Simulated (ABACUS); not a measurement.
# Run report: PbHNO4, band-structure run (part 1 of 2)

- system: PbHNO4 (P1, 7 atoms in the cell)
- method: Kohn-Sham DFT of a periodic cell, B86bPBE, SPMS ONCV 1.0 PBE, no spin polarisation (ABACUS 3.10.1)

The structure was built on a prototype by a generator; it need not be a known phase. It belongs to a series of runs on one base structure; here: bands on the converged density.

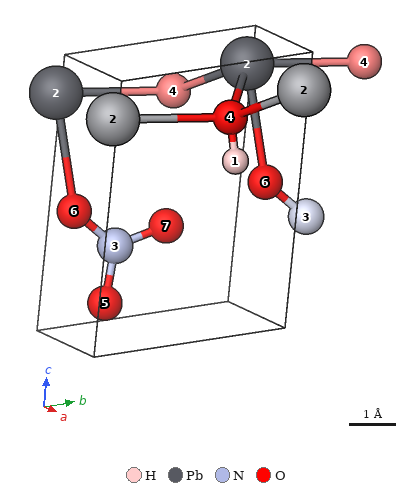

Figure 1. The input geometry (ball-and-stick view of the cell of the calculation, seen slightly off an axis; neighbours outside the cell are drawn fainter; atoms are numbered from 1 in the order of the input).

The input
```
INPUT_PARAMETERS
suffix              HPbNO4
calculation         nscf
basis_type          pw
pseudo_dir          ./
symmetry            -1
dft_functional      GGA_X_B86_MGC+GGA_C_PBE
ecutwfc             84.0
pseudo_rcut         7
nspin               1
nbands              33
ks_solver           dav
smearing_method     fd
smearing_sigma      0.00367493
scf_thr             1e-08
scf_nmax            100
mixing_type         broyden
mixing_beta         0.7
init_chg            file
pw_diag_thr         1e-07
out_band            1
kpar                4
```

File STRU
```
ATOMIC_SPECIES
H 1.0080 01_H_1_1.0_1.0_pbe_v1.0.upf
Pb 207.2000 82_Pb_14_3.0_3.1_pbe_n_v1.0.upf
N 14.0070 07_N_5_1.2_1.4_pbe_n_v1.0.upf
O 15.9990 08_O_6_1.2_1.4_pbe_n_v1.0.upf

LATTICE_CONSTANT
1.8897261246

LATTICE_VECTORS
4.1992300000 0.1111700000 0.1681700000
1.9160000000 3.8913200000 0.1256800000
1.7608500000 1.2525900000 6.3726600000

ATOMIC_POSITIONS
Direct

H
0.0
1
0.8914500000 0.6820200000 0.6279600000 1 1 1

Pb
0.0
1
0.1442600000 0.9287200000 0.8835200000 1 1 1

N
0.0
1
0.2567000000 0.2886100000 0.3017100000 1 1 1

O
0.0
4
0.8310800000 0.6505600000 0.7840500000 1 1 1
0.3869400000 0.2238000000 0.1129500000 1 1 1
0.3110400000 0.0357600000 0.4585600000 1 1 1
0.0772600000 0.6063300000 0.3227500000 1 1 1
```

File KPT
```
K_POINTS
11
Line
-0.50000000 0.00000000 0.00000000 6 // X
0.00000000 0.00000000 0.00000000 6 // G
0.00000000 0.00000000 -0.50000000 1 // Y
-0.50000000 0.00000000 -0.50000000 6 // L
0.00000000 0.00000000 0.00000000 6 // G
0.00000000 -0.50000000 0.00000000 1 // Z
-0.50000000 -0.50000000 0.00000000 6 // N
0.00000000 0.00000000 0.00000000 6 // G
0.00000000 -0.50000000 -0.50000000 1 // M
-0.50000000 -0.50000000 -0.50000000 6 // R
0.00000000 0.00000000 0.00000000 1 // G
```

Launch command:
```bash
OMP_NUM_THREADS=1 mpirun -np 4 abacus > log
```

What the program printed
```
ABACUS v3.10.1

               Atomic-orbital Based Ab-initio Computation at UStc

 ------------------------------------------------------------------------------------

 READING GENERAL INFORMATION
                           global_out_dir = OUT.HPbNO4/
                           global_in_card = INPUT
                               pseudo_dir = ./
                              orbital_dir =
                                    DSIZE = 4
                                    GSIZE = 1

 READING UNITCELL INFORMATION
                                    ntype = 4
                  lattice constant (Bohr) = 1.88973
              lattice constant (Angstrom) = 1

 READING ATOM TYPE 1
                               atom label = H
                      L=0, number of zeta = 1
                      L=1, number of zeta = 1
                      L=2, number of zeta = 1
             number of atom for this type = 1

 READING ATOM TYPE 2
                               atom label = Pb
                      L=0, number of zeta = 1
                      L=1, number of zeta = 1
                      L=2, number of zeta = 1
             number of atom for this type = 1

 READING ATOM TYPE 3
                               atom label = N
                      L=0, number of zeta = 1
                      L=1, number of zeta = 1
                      L=2, number of zeta = 1
             number of atom for this type = 1

 READING ATOM TYPE 4
                               atom label = O
                      L=0, number of zeta = 1
                      L=1, number of zeta = 1
                      L=2, number of zeta = 1
             number of atom for this type = 4

                        TOTAL ATOM NUMBER = 7
DIRECT COORDINATES
    atom                   x                   y                   z     mag                  vx                  vy                  vz
taud_H1            0.8914500000        0.6820200000        0.6279600000  0.0000        0.0000000000        0.0000000000        0.0000000000
taud_Pb1            0.1442600000        0.9287200000        0.8835200000  0.0000        0.0000000000        0.0000000000        0.0000000000
taud_N1            0.2567000000        0.2886100000        0.3017100000  0.0000        0.0000000000        0.0000000000        0.0000000000
taud_O1            0.8310800000        0.6505600000        0.7840500000  0.0000        0.0000000000        0.0000000000        0.0000000000
taud_O2            0.3869400000        0.2238000000        0.1129500000  0.0000        0.0000000000        0.0000000000        0.0000000000
taud_O3            0.3110400000        0.0357600000        0.4585600000  0.0000        0.0000000000        0.0000000000        0.0000000000
taud_O4            0.0772600000        0.6063300000        0.3227500000  0.0000        0.0000000000        0.0000000000        0.0000000000

                          Volume (Bohr^3) = 684.215
                             Volume (A^3) = 101.39

 Lattice vectors: (Cartesian coordinate: in unit of a_0)
             +4.19923            +0.11117            +0.16817
               +1.916            +3.89132            +0.12568
             +1.76085            +1.25259            +6.37266
 Reciprocal vectors: (Cartesian coordinate: in unit of 2 pi/a_0)
            +0.243028           -0.118243          -0.0439102
          -0.00490975           +0.261013          -0.0499472
           -0.0063165         -0.00202727           +0.159064
 The esolver type has been set to : ksdft_pw

                PAO radial cut off (Bohr) = 7

 Read in pseudopotential file is 01_H_1_1.0_1.0_pbe_v1.0.upf
                     pseudopotential type = NC
          exchange-correlation functional = PBE
                 nonlocal core correction = 0
                        valence electrons = 1
                                     lmax = 1
                           number of zeta = 1
                     number of projectors = 3
                           L of projector = 0
                           L of projector = 0
                           L of projector = 1
 XC functional updated to : GGA_X_B86_MGC+GGA_C_PBE
          exchange-correlation functional = GGA_X_B86_MGC+GGA_C_PBE
                PAO radial cut off (Bohr) = 7

 Read in pseudopotential file is 82_Pb_14_3.0_3.1_pbe_n_v1.0.upf
                     pseudopotential type = NC
          exchange-correlation functional = PBE
                 nonlocal core correction = 1
                        valence electrons = 14
                                     lmax = 2
                           number of zeta = 3
                     number of projectors = 6
                           L of projector = 0
                           L of projector = 0
                           L of projector = 1
                           L of projector = 1
                           L of projector = 2
                           L of projector = 2
 XC functional updated to : GGA_X_B86_MGC+GGA_C_PBE
          exchange-correlation functional = GGA_X_B86_MGC+GGA_C_PBE
                PAO radial cut off (Bohr) = 7

 Read in pseudopotential file is 07_N_5_1.2_1.4_pbe_n_v1.0.upf
                     pseudopotential type = NC
          exchange-correlation functional = PBE
                 nonlocal core correction = 1
                        valence electrons = 5
                                     lmax = 1
                           number of zeta = 2
                     number of projectors = 4
                           L of projector = 0
                           L of projector = 0
                           L of projector = 1
                           L of projector = 1
 XC functional updated to : GGA_X_B86_MGC+GGA_C_PBE
          exchange-correlation functional = GGA_X_B86_MGC+GGA_C_PBE
                PAO radial cut off (Bohr) = 7

 Read in pseudopotential file is 08_O_6_1.2_1.4_pbe_n_v1.0.upf
                     pseudopotential type = NC
          exchange-correlation functional = PBE
                 nonlocal core correction = 1
                        valence electrons = 6
                                     lmax = 2
                           number of zeta = 2
                     number of projectors = 5
                           L of projector = 0
                           L of projector = 0
                           L of projector = 1
                           L of projector = 1
                           L of projector = 2
 XC functional updated to : GGA_X_B86_MGC+GGA_C_PBE
          exchange-correlation functional = GGA_X_B86_MGC+GGA_C_PBE
     initial pseudo atomic orbital number = 30

 SETUP THE ELECTRONS NUMBER
             electron number of element H = 1
       total electron number of element H = 1
            electron number of element Pb = 14
      total electron number of element Pb = 14
             electron number of element N = 5
       total electron number of element N = 5
             electron number of element O = 6
       total electron number of element O = 24
            AUTOSET number of electrons:  = 44
                           occupied bands = 22
                                   NBANDS = 33
                                   NLOCAL = 63

%%%%%%%%%%%%%%%%%%%%%%%%%%%%%%%%%%%%%%%%%%%%%%%%%%%%%%%%%%%%%%%%%%%%%%%%%%%%%%%%%%%%%%%%%%%%%%%%%%%%%%%%%%
 Warning: the number of valence electrons in pseudopotential > 4 for Pb: [Xe] 4f14 5d10 6s2 6p2
 Pseudopotentials with additional electrons can yield (more) accurate outcomes, but may be less efficient.
 If you're confident that your chosen pseudopotential is appropriate, you can safely ignore this warning.
%%%%%%%%%%%%%%%%%%%%%%%%%%%%%%%%%%%%%%%%%%%%%%%%%%%%%%%%%%%%%%%%%%%%%%%%%%%%%%%%%%%%%%%%%%%%%%%%%%%%%%%%%%

 SETUP THE PLANE WAVE BASIS
 energy cutoff for charge/potential (unit:Ry) = 336
            fft grid for charge/potential = [ 48, 48, 75 ]
                        fft grid division = [ 1, 1, 1 ]
        big fft grid for charge/potential = [ 48, 48, 75 ]
                                     nbxx = 172800
                                     nrxx = 172800

 SETUP PLANE WAVES FOR CHARGE/POTENTIAL
                    number of plane waves = 71171
                         number of sticks = 1545

 PARALLEL PW FOR CHARGE/POTENTIAL
     PROC   COLUMNS(POT)             PW
        1           1545          71171
 --------------- sum -------------------
        1           1545          71171
                            number of |g| = 35578
                                  max |g| = 30.3931
                                  min |g| = 0

----------- Double Check Mixing Parameters Begin ------------
mixing_type: broyden
mixing_beta: 0.7
mixing_gg0: 1
mixing_gg0_min: 0.1
mixing_ndim: 8
----------- Double Check Mixing Parameters End ------------

 SETUP K-POINTS
                                    nspin = 1
                                   nkstot = 46
K-POINTS DIRECT COORDINATES
 KPOINTS    DIRECT_X    DIRECT_Y    DIRECT_Z  WEIGHT
       1 -0.50000000  0.00000000  0.00000000  1.0000
       2 -0.41666667  0.00000000  0.00000000  1.0000
       3 -0.33333333  0.00000000  0.00000000  1.0000
       4 -0.25000000  0.00000000  0.00000000  1.0000
       5 -0.16666667  0.00000000  0.00000000  1.0000
       6 -0.08333333  0.00000000  0.00000000  1.0000
       7  0.00000000  0.00000000  0.00000000  1.0000
       8  0.00000000  0.00000000 -0.08333333  1.0000
       9  0.00000000  0.00000000 -0.16666667  1.0000
      10  0.00000000  0.00000000 -0.25000000  1.0000
      11  0.00000000  0.00000000 -0.33333333  1.0000
      12  0.00000000  0.00000000 -0.41666667  1.0000
      13  0.00000000  0.00000000 -0.50000000  1.0000
      14 -0.50000000  0.00000000 -0.50000000  1.0000
      15 -0.41666667  0.00000000 -0.41666667  1.0000
      16 -0.33333333  0.00000000 -0.33333333  1.0000
      17 -0.25000000  0.00000000 -0.25000000  1.0000
      18 -0.16666667  0.00000000 -0.16666667  1.0000
      19 -0.08333333  0.00000000 -0.08333333  1.0000
      20  0.00000000  0.00000000  0.00000000  1.0000
      21  0.00000000 -0.08333333  0.00000000  1.0000
      22  0.00000000 -0.16666667  0.00000000  1.0000
      23  0.00000000 -0.25000000  0.00000000  1.0000
      24  0.00000000 -0.33333333  0.00000000  1.0000
      25  0.00000000 -0.41666667  0.00000000  1.0000
      26  0.00000000 -0.50000000  0.00000000  1.0000
      27 -0.50000000 -0.50000000  0.00000000  1.0000
      28 -0.41666667 -0.41666667  0.00000000  1.0000
      29 -0.33333333 -0.33333333  0.00000000  1.0000
      30 -0.25000000 -0.25000000  0.00000000  1.0000
[... 16 further k points ...]

           k-point number in this process = 12
       minimum distributed K point number = 11

[... K-POINTS CARTESIAN COORDINATES: 12 rows ...]

[... K-POINTS DIRECT COORDINATES: 12 rows ...]

 SETUP PLANE WAVES FOR WAVE FUNCTIONS
     energy cutoff for wavefunc (unit:Ry) = 84
              fft grid for wave functions = [ 48, 48, 75 ]
                    number of plane waves = 10295
                         number of sticks = 427

 PARALLEL PW FOR WAVE FUNCTIONS
     PROC   COLUMNS(POT)             PW
        1            427          10295
 --------------- sum -------------------
        1            427          10295

 SETUP NONLOCAL PSEUDOPOTENTIALS IN PLANE WAVE BASIS
 H non-local projectors:
 projector 1 L=0
 projector 2 L=0
 projector 3 L=1
 Pb non-local projectors:
 projector 1 L=0
 projector 2 L=0
 projector 3 L=1
 projector 4 L=1
 projector 5 L=2
 projector 6 L=2
 N non-local projectors:
 projector 1 L=0
 projector 2 L=0
 projector 3 L=1
 projector 4 L=1
 O non-local projectors:
 projector 1 L=0
 projector 2 L=0
 projector 3 L=1
 projector 4 L=1
 projector 5 L=2
      TOTAL NUMBER OF NONLOCAL PROJECTORS = 83

 Init Non-Local PseudoPotential table :
 Init Non-Local-Pseudopotential done.

                                     npwx = 8893

 Make real space PAO into reciprocal space.
       max mesh points in Pseudopotential = 701
     dq(describe PAO in reciprocal space) = 0.01
                                    max q = 1104

 number of pseudo atomic orbitals for H is 1
WARNING: norm of atomic wavefunction # 1 of atomic type H is 0.999722, renormalized
```

Hardware: a run of the ABACUS calculation behind this (7 atoms in its input, one SCF iteration) on 4 MPI ranks of Intel Xeon Platinum 8259CL (Skylake/Cascade Lake).
